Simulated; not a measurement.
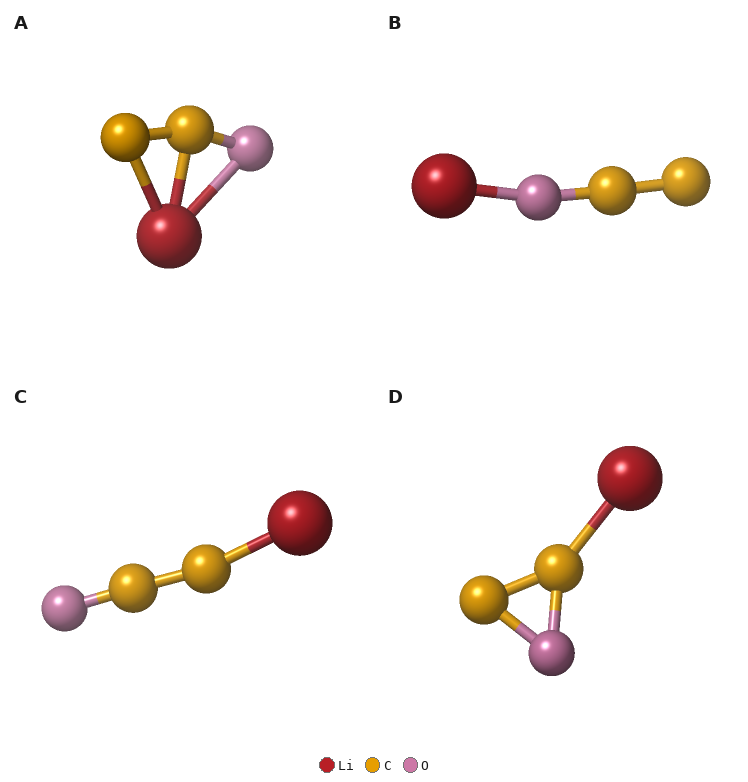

4 stationary structures of one formula. State: charge −1, singlet. Geometries: PBE-D4/def2-SVPD. Electronic energies: PBE-D4/def2-SVPD, without zero-point energy. No frequency run is at hand to confirm each as a minimum.

Rank them by energy, lowest first.

C is lowest; A lies 0.326 eV above it (Cs), B lies 1.148 eV above it, D lies 3.230 eV above it.

Timing: 4 timed runs behind this (inputs of 4 atoms) needed 13 to 33 s of wall time each, on 2 threads of Arm Neoverse V2. The hosts were shared, and the program was a development build.
